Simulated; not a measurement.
**Lu2AsP: how the settings move a single-point run**

How sensitive is a single-point run of Lu2AsP to its settings? A reference run comes first, then six runs with altered input. The cell is built on a prototype (ordering on rocksalt) and needn't be the phase found in nature.

Computed with an electronic-structure code (reference: DFT, r2SCAN, plane waves, PAW, unless a step's input says otherwise).

5 further runs of the same task are left out: 1 for a known fault of the program, 4 that didn't finish.

## Step 1: The structure to begin with

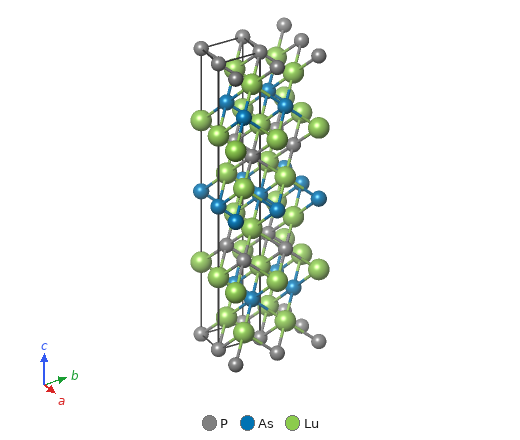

Start, viewed slightly off an axis; phosphorus grey, arsenic blue, lutetium green. 2×2×1 cells are drawn. Atoms on the faces are drawn again on the opposite ones. The cell drawn here is the conventional one.

Structure file:

```
P As Lu
1.0
     1.97901    1.14258    6.46429
    -1.97901    1.14258    6.46429
     0.00000   -2.28516    6.46429
P As Lu
1 1 2
Direct
  0.00000 0.00000 0.00000
  0.50000 0.50000 0.50000
  0.25217 0.25217 0.25217
  0.74783 0.74783 0.74783
```

## Step 2: Baseline

Contents of input.yaml:

```yaml
crystal:
  lattice:
    - [1.9790096176, 1.1425817355, 6.4642861718]
    - [-1.9790096176, 1.1425817355, 6.4642861718]
    - [0.0, -2.2851634709, 6.4642861718]
  atoms:
    - { symbol: P, position: [1.0, 0.0, 0.0] }
    - { symbol: As, position: [0.5, 0.5, 0.5] }
    - { symbol: Lu, position: [0.2521726355, 0.2521726355, 0.2521726355] }
    - { symbol: Lu, position: [0.7478273645, 0.7478273645, 0.7478273645] }
kpoints:
  mp_grid: { grid: [6, 6, 6] }
hamiltonian:
  xc: r2scan
scf:
  occupations: { method: fermi_dirac, width: 0.02 }
  n_extra_bands: 5
output:
  forces: true
  stress: true
  eigenvalues: true
  write_density: true
  write_potential: true
  elf: true
  volumetric_format: npy
```

Run with:

```sh
$ dft run input.yaml --threads 4 --pin off --max-ram 3686MiB --backend cpu --events-out ev --progress --plain --runs-dir out
```

Output, cut to the lines that bear on the results:

```text
Warning: RAYON_NUM_THREADS=4 ignored (pool sized by the plan → 4); use --threads N
[...]
scf.n_extra_bands = 5 over 35 filled bands (N_el = 70.0): the run solves 40 bands
[...]
Pseudopotentials: kind: paw
Pseudopotential: P, paw, valence charge 5, recommended cutoff 500 eV (meta_gga), P.paw
Pseudopotential: As, paw, valence charge 15, recommended cutoff 500 eV (meta_gga), As.paw
Pseudopotential: Lu, paw, valence charge 25, recommended cutoff 500 eV (meta_gga), Lu.paw
Functional definition: r2SCAN
[...]
Crystal: 4 atoms, lattice volume = 87.701 Å³
Basis set: ecut = 500 eV, 2243 PW (Γ), FFT grids on a1−a2, a2, −a2+a3, exchange–correlation on 120×216×120 points (64 copies of the dense FFT grid, shifted against one another)
Bands: 40, of which v1, the nominal top of the filled ones, is band 35 counted from 1 (34 counted from 0)
Symmetry: 12 space group operations
Space group: R-3m (ITA 166), of the structure as read, at distance tolerance 4.4e-5 Å
k-points: 32 of 216
[...]
SCF iter   1: F=—  HF=-35118.128969 eV  |F-HF|=—  |Δ(HF+E_count)|=         —  Δρ=8.99e-3  dr2=6.61e-2  dr2_τ=4.04e-2  ethr=1.77e-3  ⟨swp⟩=6.3  Hψ=5582  notcnv=0
[...]
SCF iter  10: F=-35118.138929 eV  HF=-35118.138929 eV  |F-HF|=3.16e-9  |Δ(HF+E_count)|=   1.45e-8  Δρ=3.56e-6  dr2=2.30e-8  dr2_τ=3.44e-10  ethr=1.43e-10  ⟨swp⟩=15.9  Hψ=11889  notcnv=0
[...]
SCF converged after 10 iterations
Free energy (F): -35118.138929 eV
[...]
E sigma→0 (E₀):  -35118.138304 eV
Entropy (-TS):   -0.001250 eV (-0.313 meV/atom)
Fermi energy:    13.074703 eV
[...]
--- Forces (eV/Å), atoms counted from 1 ---
  atom   1  P     -0.00000000     0.00000000     0.00000000
  atom   2  As     0.00000000     0.00000000    -0.00000000
  atom   3  Lu     0.00000000     0.00000000     0.00631329
  atom   4  Lu    -0.00000000    -0.00000000    -0.00631329
[...]
--- Stress (GPa, compression-positive) ---
       -0.018013       0.000000      -0.000000
        0.000000      -0.018013       0.000000
       -0.000000       0.000000       0.001353
  P = ⅓ Tr σ = -0.0116 GPa (-0.116 kbar)
--- Band table (eV; the first three rows and the last of 32) ---
[...]
```

Run time: 8.5 s. Hardware: 4 threads of an Arm CPU, shared host; peak memory 0.69 GiB.

## Step 3: Changed: ecutwfc 750

Changes to input.yaml since step 2:

```diff
@@ -21,5 +21,3 @@
   eigenvalues: true
-  write_density: true
-  write_potential: true
-  elf: true
-  volumetric_format: npy
+basis:
+  ecutwfc: 750
```

Run with:

```sh
$ dft run input.yaml --threads 4 --pin off --max-ram 3686MiB --backend cpu --events-out ev --progress --plain --runs-dir out
```

Output, cut to the lines that bear on the results:

```text
Warning: RAYON_NUM_THREADS=4 ignored (pool sized by the plan → 4); use --threads N
[...]
scf.n_extra_bands = 5 over 35 filled bands (N_el = 70.0): the run solves 40 bands
[...]
Pseudopotentials: kind: paw
Pseudopotential: P, paw, valence charge 5, recommended cutoff 500 eV (meta_gga), P.paw
Pseudopotential: As, paw, valence charge 15, recommended cutoff 500 eV (meta_gga), As.paw
Pseudopotential: Lu, paw, valence charge 25, recommended cutoff 500 eV (meta_gga), Lu.paw
Functional definition: r2SCAN
[...]
Crystal: 4 atoms, lattice volume = 87.701 Å³
Basis set: ecut = 750 eV, 4121 PW (Γ), FFT grids on a1−a3, a2−a3, a3, exchange–correlation on 144×144×256 points (64 copies of the dense FFT grid, shifted against one another)
Bands: 40, of which v1, the nominal top of the filled ones, is band 35 counted from 1 (34 counted from 0)
Symmetry: 12 space group operations
[...]
SCF iter   1: F=—  HF=-35118.134109 eV  |F-HF|=—  |Δ(HF+E_count)|=         —  Δρ=9.15e-3  dr2=6.64e-2  dr2_τ=3.78e-2  ethr=1.77e-3  ⟨swp⟩=6.5  Hψ=5669  notcnv=0
[...]
SCF iter  10: F=-35118.144579 eV  HF=-35118.144579 eV  |F-HF|=3.49e-10  |Δ(HF+E_count)|=   1.61e-8  Δρ=3.35e-6  dr2=1.81e-8  dr2_τ=2.45e-10  ethr=1.43e-10  ⟨swp⟩=12.4  Hψ=7551  notcnv=0
[...]
SCF converged after 10 iterations
Free energy (F): -35118.144579 eV
[...]
E sigma→0 (E₀):  -35118.143953 eV
Entropy (-TS):   -0.001252 eV (-0.313 meV/atom)
Fermi energy:    13.074772 eV
[...]
--- Forces (eV/Å), atoms counted from 1 ---
  atom   1  P     -0.00000000     0.00000000     0.00000000
  atom   2  As    -0.00000000    -0.00000000    -0.00000000
  atom   3  Lu     0.00000000     0.00000000     0.00638750
  atom   4  Lu    -0.00000000    -0.00000000    -0.00638750
[...]
--- Stress (GPa, compression-positive) ---
       -0.022357       0.000000      -0.000000
        0.000000      -0.022357       0.000000
       -0.000000       0.000000      -0.004037
  P = ⅓ Tr σ = -0.0163 GPa (-0.163 kbar)
--- Band table (eV; the first three rows and the last of 32) ---
[...]
```

Run time: 10 s. Hardware: 4 threads of an Arm CPU, shared host; peak memory 0.92 GiB.

Changing the cutoff moves the energy by -1.4 meV/atom. More plane waves (750 against 500 eV) lower the energy, so the reference carries about that much basis error.

## Step 4: Variant: accuracy low

Changes to input.yaml since step 2:

```diff
@@ -21,5 +21,2 @@
   eigenvalues: true
-  write_density: true
-  write_potential: true
-  elf: true
-  volumetric_format: npy
+accuracy: low
```

Run with:

```sh
$ dft run input.yaml --threads 4 --pin off --max-ram 3686MiB --backend cpu --events-out ev --progress --plain --runs-dir out
```

Output, cut to the lines that bear on the results:

```text
settings of this run that can trade accuracy for cost: accuracy: low. Do not mix this run's numbers with those of runs without the same settings; the input reference describes each key
Warning: RAYON_NUM_THREADS=4 ignored (pool sized by the plan → 4); use --threads N
[...]
scf.n_extra_bands = 5 over 35 filled bands (N_el = 70.0): the run solves 40 bands
[...]
Pseudopotentials: kind: paw
Pseudopotential: P, paw, valence charge 5, recommended cutoff 500 eV (meta_gga), P.paw
Pseudopotential: As, paw, valence charge 15, recommended cutoff 500 eV (meta_gga), As.paw
Pseudopotential: Lu, paw, valence charge 25, recommended cutoff 500 eV (meta_gga), Lu.paw
Functional definition: r2SCAN
[...]
Crystal: 4 atoms, lattice volume = 87.701 Å³
Basis set: ecut = 500 eV, 2243 PW (Γ), FFT grids on a1−a3, a2−a3, a3, exchange–correlation on 90×90×162 points (27 copies of the dense FFT grid, shifted against one another)
[...]
SCF converged after 10 iterations
Free energy (F): -35118.138927 eV
[...]
E sigma→0 (E₀):  -35118.138302 eV
Entropy (-TS):   -0.001250 eV (-0.313 meV/atom)
Fermi energy:    13.074703 eV
[...]
--- Forces (eV/Å), atoms counted from 1 ---
  atom   1  P     -0.00000000     0.00000000    -0.00000000
  atom   2  As    -0.00000000     0.00000000    -0.00000000
  atom   3  Lu     0.00000000     0.00000000     0.00632796
  atom   4  Lu    -0.00000000    -0.00000000    -0.00632796
[...]
--- Stress (GPa, compression-positive) ---
       -0.018002       0.000000      -0.000000
        0.000000      -0.018002       0.000000
       -0.000000       0.000000       0.001377
  P = ⅓ Tr σ = -0.0115 GPa (-0.115 kbar)
--- Band table (eV; the first three rows and the last of 32) ---
[...]
settings of this run that can trade accuracy for cost: accuracy: low. Do not mix this run's numbers with those of runs without the same settings; the input reference describes each key
```

Wall time 6.4 s (4 threads of an Arm CPU, shared host); peak memory 0.58 GiB.

Changing the accuracy level hardly moves the energy: 0.0 meV/atom.

## Step 5: Variant: occupations.method methfessel_paxton, occupations.width 0.5

Changes to input.yaml since step 2:

```diff
@@ -15,3 +15,3 @@
 scf:
-  occupations: { method: fermi_dirac, width: 0.02 }
+  occupations: { method: methfessel_paxton, width: 0.5 }
   n_extra_bands: 5
@@ -21,5 +21 @@
   eigenvalues: true
-  write_density: true
-  write_potential: true
-  elf: true
-  volumetric_format: npy
```

Run with:

```sh
$ dft run input.yaml --threads 4 --pin off --max-ram 3686MiB --backend cpu --events-out ev --progress --plain --runs-dir out
```

Output, cut to the lines that bear on the results:

```text
Warning: RAYON_NUM_THREADS=4 ignored (pool sized by the plan → 4); use --threads N
[...]
scf.n_extra_bands = 5 over 35 filled bands (N_el = 70.0): the run solves 40 bands
[...]
Pseudopotentials: kind: paw
Pseudopotential: P, paw, valence charge 5, recommended cutoff 500 eV (meta_gga), P.paw
Pseudopotential: As, paw, valence charge 15, recommended cutoff 500 eV (meta_gga), As.paw
Pseudopotential: Lu, paw, valence charge 25, recommended cutoff 500 eV (meta_gga), Lu.paw
Functional definition: r2SCAN
[...]
Crystal: 4 atoms, lattice volume = 87.701 Å³
Basis set: ecut = 500 eV, 2243 PW (Γ), FFT grids on a1−a3, a2−a3, a3, exchange–correlation on 120×120×216 points (64 copies of the dense FFT grid, shifted against one another)
Bands: 40, of which v1, the nominal top of the filled ones, is band 35 counted from 1 (34 counted from 0)
Symmetry: 12 space group operations
[...]
SCF converged after 9 iterations
Stability not checked: this state was not tested for a lower state beside it, because cold or Methfessel-Paxton smearing, or corrected tetrahedra, fill the levels in a way that the test cannot read (fill_not_monotonic; see scf.lower_state_search)
Free energy (F): -35118.136419 eV
[...]
E sigma→0 (E₀):  -35118.139430 eV
Entropy (-TS):   0.012041 eV (3.010 meV/atom)
Fermi energy:    12.972925 eV
[...]
--- Forces (eV/Å), atoms counted from 1 ---
  atom   1  P     -0.00000000     0.00000000     0.00000000
  atom   2  As    -0.00000000     0.00000000    -0.00000000
  atom   3  Lu     0.00000000     0.00000000     0.00203624
  atom   4  Lu    -0.00000000    -0.00000000    -0.00203624
[...]
--- Stress (GPa, compression-positive) ---
       -0.002703       0.000000      -0.000000
        0.000000      -0.002703      -0.000000
       -0.000000      -0.000000      -0.003241
  P = ⅓ Tr σ = -0.0029 GPa (-0.029 kbar)
--- Band table (eV; the first three rows and the last of 32) ---
[...]
```

Wall time 6.1 s (4 threads of an Arm CPU, shared host); peak memory 0.68 GiB.

Changing the smearing leaves the energy as it was (-0.3 meV/atom).

## Step 6: Variant: occupations.method cold, occupations.width 0.5

Changes to input.yaml since step 2:

```diff
@@ -15,3 +15,3 @@
 scf:
-  occupations: { method: fermi_dirac, width: 0.02 }
+  occupations: { method: cold, width: 0.5 }
   n_extra_bands: 5
@@ -21,5 +21 @@
   eigenvalues: true
-  write_density: true
-  write_potential: true
-  elf: true
-  volumetric_format: npy
```

Run with:

```sh
$ dft run input.yaml --threads 4 --pin off --max-ram 3686MiB --backend cpu --events-out ev --progress --plain --runs-dir out
```

Output, cut to the lines that bear on the results:

```text
Warning: RAYON_NUM_THREADS=4 ignored (pool sized by the plan → 4); use --threads N
[...]
scf.n_extra_bands = 5 over 35 filled bands (N_el = 70.0): the run solves 40 bands
[...]
Pseudopotentials: kind: paw
Pseudopotential: P, paw, valence charge 5, recommended cutoff 500 eV (meta_gga), P.paw
Pseudopotential: As, paw, valence charge 15, recommended cutoff 500 eV (meta_gga), As.paw
Pseudopotential: Lu, paw, valence charge 25, recommended cutoff 500 eV (meta_gga), Lu.paw
Functional definition: r2SCAN
[...]
Crystal: 4 atoms, lattice volume = 87.701 Å³
Basis set: ecut = 500 eV, 2243 PW (Γ), FFT grids on a1−a3, a2−a3, a3, exchange–correlation on 120×120×216 points (64 copies of the dense FFT grid, shifted against one another)
Bands: 40, of which v1, the nominal top of the filled ones, is band 35 counted from 1 (34 counted from 0)
Symmetry: 12 space group operations
[...]
SCF converged after 10 iterations
Stability not checked: this state was not tested for a lower state beside it, because cold or Methfessel-Paxton smearing, or corrected tetrahedra, fill the levels in a way that the test cannot read (fill_not_monotonic; see scf.lower_state_search)
Free energy (F): -35118.125708 eV
[...]
E sigma→0 (E₀):  -35118.142961 eV
Entropy (-TS):   0.051758 eV (12.940 meV/atom)
Fermi energy:    12.906837 eV
[...]
--- Forces (eV/Å), atoms counted from 1 ---
  atom   1  P     -0.00000000     0.00000000     0.00000000
  atom   2  As    -0.00000000     0.00000000    -0.00000000
  atom   3  Lu     0.00000000    -0.00000000    -0.01337322
  atom   4  Lu    -0.00000000     0.00000000     0.01337322
[...]
--- Stress (GPa, compression-positive) ---
        0.028338       0.000000      -0.000000
        0.000000       0.028338      -0.000000
       -0.000000      -0.000000      -0.012905
  P = ⅓ Tr σ = 0.0146 GPa (0.146 kbar)
--- Band table (eV; the first three rows and the last of 32) ---
[...]
```

Run time: 6.7 s. Hardware: 4 threads of an Arm CPU, shared host; peak memory 0.68 GiB.

Changing the smearing moves the energy by -1.2 meV/atom (σ→0 values).

## Step 7: Variant: occupations.width 0.001

Changes to input.yaml since step 2:

```diff
@@ -15,3 +15,3 @@
 scf:
-  occupations: { method: fermi_dirac, width: 0.02 }
+  occupations: { method: fermi_dirac, width: 0.001 }
   n_extra_bands: 5
@@ -21,5 +21 @@
   eigenvalues: true
-  write_density: true
-  write_potential: true
-  elf: true
-  volumetric_format: npy
```

Run with:

```sh
$ dft run input.yaml --threads 4 --pin off --max-ram 3686MiB --backend cpu --events-out ev --progress --plain --runs-dir out
```

Output, cut to the lines that bear on the results:

```text
Warning: RAYON_NUM_THREADS=4 ignored (pool sized by the plan → 4); use --threads N
[...]
scf.n_extra_bands = 5 over 35 filled bands (N_el = 70.0): the run solves 40 bands
[...]
Pseudopotentials: kind: paw
Pseudopotential: P, paw, valence charge 5, recommended cutoff 500 eV (meta_gga), P.paw
Pseudopotential: As, paw, valence charge 15, recommended cutoff 500 eV (meta_gga), As.paw
Pseudopotential: Lu, paw, valence charge 25, recommended cutoff 500 eV (meta_gga), Lu.paw
Functional definition: r2SCAN
[...]
Crystal: 4 atoms, lattice volume = 87.701 Å³
Basis set: ecut = 500 eV, 2243 PW (Γ), FFT grids on a1−a3, a2−a3, a3, exchange–correlation on 120×120×216 points (64 copies of the dense FFT grid, shifted against one another)
Bands: 40, of which v1, the nominal top of the filled ones, is band 35 counted from 1 (34 counted from 0)
Symmetry: 12 space group operations
[...]
SCF iter   1: F=—  HF=-35118.127823 eV  |F-HF|=—  |Δ(HF+E_count)|=         —  Δρ=9.13e-3  dr2=7.03e-2  dr2_τ=4.05e-2  ethr=1.77e-3  ⟨swp⟩=6.3  Hψ=5588  notcnv=0
[...]
SCF iter  10: F=-35118.137867 eV  HF=-35118.137867 eV  |F-HF|=9.68e-10  |Δ(HF+E_count)|=   7.30e-9  Δρ=2.01e-6  dr2=5.99e-9  dr2_τ=1.84e-10  ethr=1.43e-10  ⟨swp⟩=11.9  Hψ=6900  notcnv=0
[...]
SCF converged after 10 iterations
Free energy (F): -35118.137867 eV
[...]
E sigma→0 (E₀):  -35118.137849 eV
Entropy (-TS):   -0.000035 eV (-0.009 meV/atom)
Fermi energy:    13.078579 eV
[...]
--- Forces (eV/Å), atoms counted from 1 ---
  atom   1  P     -0.00000000     0.00000000     0.00000000
  atom   2  As    -0.00000000     0.00000000     0.00000000
  atom   3  Lu     0.00000000     0.00000000     0.01437252
  atom   4  Lu    -0.00000000    -0.00000000    -0.01437252
[...]
--- Stress (GPa, compression-positive) ---
       -0.120042       0.000000      -0.000000
        0.000000      -0.120042       0.000000
       -0.000000       0.000000      -0.009113
  P = ⅓ Tr σ = -0.0831 GPa (-0.831 kbar)
--- Band table (eV; the first three rows and the last of 32) ---
[...]
```

It took 6.9 s on 4 threads of an Arm CPU, shared host; peak memory 0.68 GiB.

Changing the smearing hardly moves the energy: +0.1 meV/atom.

## Step 8: Variant: symmetry.detect false

Changes to input.yaml since step 2:

```diff
@@ -10,2 +10,3 @@
     - { symbol: Lu, position: [0.7478273645, 0.7478273645, 0.7478273645] }
+  symmetry: { detect: false }
 kpoints:
@@ -21,5 +22 @@
   eigenvalues: true
-  write_density: true
-  write_potential: true
-  elf: true
-  volumetric_format: npy
```

Run with:

```sh
$ dft run input.yaml --threads 4 --pin off --max-ram 3686MiB --backend cpu --events-out ev --progress --plain --runs-dir out
```

Output, cut to the lines that bear on the results:

```text
Warning: RAYON_NUM_THREADS=4 ignored (pool sized by the plan → 4); use --threads N
[...]
scf.n_extra_bands = 5 over 35 filled bands (N_el = 70.0): the run solves 40 bands
[...]
Pseudopotentials: kind: paw
Pseudopotential: P, paw, valence charge 5, recommended cutoff 500 eV (meta_gga), P.paw
Pseudopotential: As, paw, valence charge 15, recommended cutoff 500 eV (meta_gga), As.paw
Pseudopotential: Lu, paw, valence charge 25, recommended cutoff 500 eV (meta_gga), Lu.paw
Functional definition: r2SCAN
[...]
Crystal: 4 atoms, lattice volume = 87.701 Å³
Basis set: ecut = 500 eV, 2243 PW (Γ), FFT grids on a1−a3, a2−a3, a3, exchange–correlation on 120×120×216 points (64 copies of the dense FFT grid, shifted against one another)
Bands: 40, of which v1, the nominal top of the filled ones, is band 35 counted from 1 (34 counted from 0)
Symmetry: 1 space group operations
k-points: 112 of 216 (time reversal used)
[...]
SCF iter   1: F=—  HF=-35118.128992 eV  |F-HF|=—  |Δ(HF+E_count)|=         —  Δρ=8.98e-3  dr2=6.61e-2  dr2_τ=4.04e-2  ethr=1.77e-3  ⟨swp⟩=6.4  Hψ=19675  notcnv=0
[...]
SCF iter  10: F=-35118.138929 eV  HF=-35118.138929 eV  |F-HF|=3.65e-8  |Δ(HF+E_count)|=   1.09e-6  Δρ=8.66e-6  dr2=8.95e-8  dr2_τ=3.58e-9  ethr=1.43e-10  ⟨swp⟩=10.8  Hψ=31176  notcnv=0
[...]
SCF converged after 10 iterations
Free energy (F): -35118.138929 eV
[...]
E sigma→0 (E₀):  -35118.138304 eV
Entropy (-TS):   -0.001250 eV (-0.313 meV/atom)
Fermi energy:    13.074731 eV
[...]
--- Forces (eV/Å), atoms counted from 1 ---
  atom   1  P     -0.00000043    -0.00000010    -0.00000308
  atom   2  As     0.00000031     0.00000005     0.00000446
  atom   3  Lu    -0.00000012     0.00000039     0.00624517
  atom   4  Lu     0.00000016    -0.00000043    -0.00624421
[...]
--- Stress (GPa, compression-positive) ---
       -0.018265      -0.000001       0.000003
       -0.000001      -0.018268       0.000004
        0.000004       0.000004       0.001073
  P = ⅓ Tr σ = -0.0118 GPa (-0.118 kbar)
--- Band table (eV; the first three rows and the last of 112) ---
[...]
```

Wall time 35 s (4 threads of an Arm CPU, shared host); peak memory 0.78 GiB.

Energy and cycle count are those of the reference, so the change (use of symmetry) left the result and the number of cycles as they were.

## Step 9: Comparison

```tsv
run	ending	energy change	pressure (GPa)	gap (eV)	force (eV/Å)	cycles	time
reference	converged	0	0.0	0.00	0.01	10	8.5 s
1: ecutwfc 750	converged	-1.4 meV/atom	0.0	0.00	0.01	10	10 s
2: accuracy low	converged	0.0 meV/atom	0.0	0.00	0.01	10	6.4 s
3: occupations.method methfessel_paxton, occupations.width 0.5	converged	-0.3 meV/atom (σ→0)	0.0	0.00	0.00	9	6.1 s
4: occupations.method cold, occupations.width 0.5	converged	-1.2 meV/atom (σ→0)	0.0	0.00	0.01	10	6.7 s
5: occupations.width 0.001	converged	+0.1 meV/atom (σ→0)	-0.1	0.00	0.01	10	6.9 s
6: symmetry.detect false	converged	0.0 meV/atom	0.0	0.00	0.01	10	35 s
```

Times don't compare one to one where runs were asked for different outputs or read a saved state (see the inputs); cycles may leave out searches for a lower state.

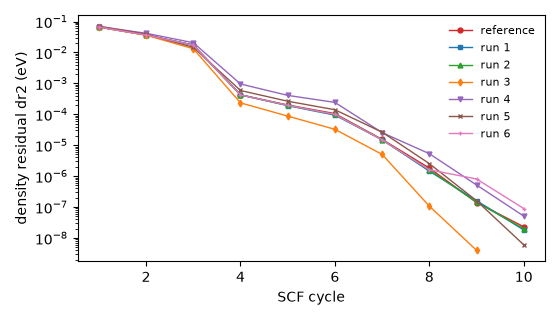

Residual by cycle in the longest SCF loop of each run; runs are numbered as in the table.

What this shows: Of the variants the dearest is «symmetry.detect false» (35 s), the cheapest «occupations.method methfessel_paxton, occupations.width 0.5» (6.1 s), on a shared host.
